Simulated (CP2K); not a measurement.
# C3H5Cl (SMILES C=C(C)Cl), step by step, part 2 of 2

CP2K 2026.2.

### Step 5. The vertical excitations at B3LYP/DZVP-MOLOPT-PBE0-GTH (core potential, admm exchange PBEX, admm type ADMM2, dipole form LENGTH) (run 8)

Input file molecule.xyz:

```xyz
9

C     -0.229410     1.299110    -0.472550
C     -0.191240    -0.019660    -0.426170
C      0.324140    -0.849570     0.698730
Cl    -0.779580    -0.954740    -1.769030
H     -0.615910     1.834820    -1.320540
H      0.132830     1.884770     0.353740
H     -0.459500    -1.508360     1.069540
H      1.149130    -1.473450     0.357730
H      0.669550    -0.212920     1.508550
```

Input file gas.inp:

```
&GLOBAL
   PROJECT gas
   RUN_TYPE ENERGY
   PRINT_LEVEL MEDIUM
&END

&FORCE_EVAL
   METHOD QS
   &DFT
      BASIS_SET_FILE_NAME BASIS_MOLOPT_UZH
      BASIS_SET_FILE_NAME BASIS_ADMM_UZH
      POTENTIAL_FILE_NAME POTENTIAL_UZH
      &QS
         METHOD GPW
         EPS_DEFAULT 1.0E-10
      &END
      &MGRID
         CUTOFF 800
         REL_CUTOFF 50
         NGRIDS 4
      &END
      &POISSON
         PERIODIC NONE
         POISSON_SOLVER WAVELET
      &END
      &SCF
         SCF_GUESS ATOMIC
         EPS_SCF 1.0E-06
         MAX_SCF 40
         &OT
            MINIMIZER DIIS
            PRECONDITIONER FULL_ALL
         &END
         &OUTER_SCF
            EPS_SCF 1.0E-06
            MAX_SCF 8
         &END
      &END
      &XC
         &XC_FUNCTIONAL
            &HYB_GGA_XC_B3LYP
            &END
         &END
         &HF
            FRACTION 0.2
            &SCREENING
               EPS_SCHWARZ 1.0E-09
            &END
            &MEMORY
               MAX_MEMORY 1750
            &END
         &END
      &END
      &AUXILIARY_DENSITY_MATRIX_METHOD
         ADMM_TYPE ADMM2
         EXCH_CORRECTION_FUNC PBEX
      &END
      &PRINT
         &MOMENTS
            PERIODIC F
            REFERENCE COM
            MAX_MOMENT 1
         &END
         &MO_CUBES
            NLUMO 1
            NHOMO -1
            WRITE_CUBE F
         &END
         &HIRSHFELD OFF
         &END
      &END
   &END
   &SUBSYS
      &CELL
         ABC 10.4 10.4 10.4
         PERIODIC NONE
      &END
      &TOPOLOGY
         COORD_FILE_NAME molecule.xyz
         COORD_FILE_FORMAT XYZ
         &CENTER_COORDINATES
         &END
      &END
      &KIND C
         BASIS_SET ORB DZVP-MOLOPT-PBE0-GTH-q4
         BASIS_SET AUX_FIT admm-dzp-q4
         POTENTIAL GTH-PBE0-q4
      &END
      &KIND Cl
         BASIS_SET ORB DZVP-MOLOPT-PBE0-GTH-q7
         BASIS_SET AUX_FIT admm-dzp-q7
         POTENTIAL GTH-PBE0-q7
      &END
      &KIND H
         BASIS_SET ORB DZVP-MOLOPT-PBE0-GTH-q1
         BASIS_SET AUX_FIT admm-dzp-q1
         POTENTIAL GTH-PBE0-q1
      &END
   &END
   &PROPERTIES
      &TDDFPT
         NSTATES 4
         MAX_ITER 50
         CONVERGENCE [eV] 1.0E-04
         &DIPOLE_MOMENTS
            DIPOLE_FORM LENGTH
         &END
      &END
   &END
&END
```

Launch:

```
$ OMP_NUM_THREADS=2 cp2k.psmp -i gas.inp -o gas.out
```

The log of the run:

```text
CP2K| version string:                                       CP2K version 2026.2
[...]
 GLOBAL| Method name                                                        CP2K
[...]
 GLOBAL| Run type                                                         ENERGY
[...]
 DFT| Spin restricted Kohn-Sham (RKS) calculation                            RKS
 DFT| Multiplicity                                                             1
[...]
 DFT| Charge                                                                   0
[...]
 FUNCTIONAL| HYB_GGA_XC_B3LYP:
[...]
 QS| Method:                                                                 GPW
[...]
 QS| Density cutoff [a.u.]:                                                400.0
[...]
 QS| Relative density cutoff [a.u.]:                                        25.0
[...]
                             - Atoms:                                          9
[...]
                             - Spherical basis functions:                     77
[...]
 Number of electrons:                                                         24
[...]
     1 OT DIIS     0.15E+00   23.4     0.16556815       -32.3642816715 -3.24E+01
[...]
    31 OT DIIS     0.15E+00   16.1     0.00000084       -35.0174533542 -5.27E-11
  *** SCF run converged in    31 steps ***
[...]
  Overlap energy of the core charge distribution:               0.00000357439101
  Self energy of the core charge distribution:                -80.31210137550984
  Core Hamiltonian energy:                                     22.73957083407796
  Hartree energy:                                              32.47893153531412
  Exchange-correlation energy:                                 -8.17307779665049
  Hartree-Fock Exchange energy:                                -1.75078012585944
  Total energy:                                               -35.01745335423667
[...]
                     Mulliken Population Analysis
 #  Atom  Element  Kind  Atomic population                           Net charge
       1     C        1          4.105444                             -0.105444
       2     C        1          3.828339                              0.171661
       3     C        1          4.170022                             -0.170022
       4     Cl       2          7.139308                             -0.139308
       5     H        3          0.959735                              0.040265
       6     H        3          0.963392                              0.036608
       7     H        3          0.942084                              0.057916
       8     H        3          0.942038                              0.057962
       9     H        3          0.949638                              0.050362
 # Total charge                             24.000000                  0.000000
[...]
  Dipole moment [Debye]
    X=  0.6329241E+00 Y=  0.4750801E+00 Z=  0.1424464E+01  Total=      1.6295371
[...]
 HOMO - LUMO gap [eV] :    6.904501
[...]
 TDDFPT|                               1        77        12        65        77
[...]
 TDDFPT|      1       6.76701   4.9387E-02  2.3150E-03 -2.1581E-02   4.82479E-04
 TDDFPT|      2       7.18563  -1.7492E-02  3.2435E-03  8.5270E-03   6.85143E-05
 TDDFPT|      3       7.37373  -9.9434E-02 -1.3189E+00 -2.6285E-01   3.28536E-01
 TDDFPT|      4       8.23520  -2.7174E-02  4.5342E-02 -5.9992E-02   1.28992E-03
[...]
 ENERGY| Total FORCE_EVAL ( QS ) energy [hartree]            -35.017453354236672
[...]
```

It took 15 min on 2 threads of Intel Xeon Platinum 8259CL at 2.50GHz (Skylake/Cascade Lake), shared host; peak memory 4.2 GiB.

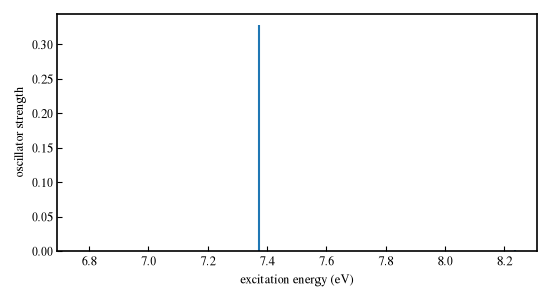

Vertical excitations as sticks.

The roots found:

```csv
excited state,energy (eV),strength
1,6.767,0.0005
2,7.186,0.0001
3,7.374,0.3285
4,8.235,0.0013
```

### Step 6. Overview of the runs

```csv
run,cutoff,energy (Eh),dipole moment (D),HOMO energy (eV),LUMO energy (eV),wall time
5,350,-35.017472,1.63,-6.96,-0.05,3.2 min
6,450,-35.017452,1.63,-6.96,-0.05,6.9 min
7,600,-35.017456,1.63,-6.96,-0.05,12 min
8,800,-35.017453,1.63,-6.96,-0.05,15 min
```

Convergence of the dipole moment of singlet C3H5Cl with the cutoff, against the last point:

```csv
cutoff,from the last (D),wall time
350 Ry,+0.0005,3.2 min
450 Ry,+0.0003,6.9 min
600 Ry,-0.0001,12 min
800 Ry,+0.0000,15 min
```

Convergence of the HOMO energy of singlet C3H5Cl with the cutoff, against the last point:

```csv
cutoff,from the last (eV),wall time
350 Ry,-0.0001,3.2 min
450 Ry,-0.0000,6.9 min
600 Ry,+0.0000,12 min
800 Ry,+0.0000,15 min
```

### Step 7. Results

What follows sums up all 2 parts.

| quantity | value |
| --- | --- |
| run 8, B3LYP/DZVP-MOLOPT-PBE0-GTH: total energy | -35.01745 Eh |
| run 8, B3LYP/DZVP-MOLOPT-PBE0-GTH: dipole moment | 1.63 D |
| run 8, B3LYP/DZVP-MOLOPT-PBE0-GTH: HOMO energy | -6.96 eV |
| run 8, B3LYP/DZVP-MOLOPT-PBE0-GTH: LUMO energy | -0.05 eV |
| run 8, B3LYP/DZVP-MOLOPT-PBE0-GTH: HOMO–LUMO gap | 6.90 eV |
| run 8, B3LYP/DZVP-MOLOPT-PBE0-GTH: lowest excitation energy | 6.77 eV |

What this shows: Over the runs the total energy spans 0.001 eV. All runs together took 37 min, the longest 15 min.
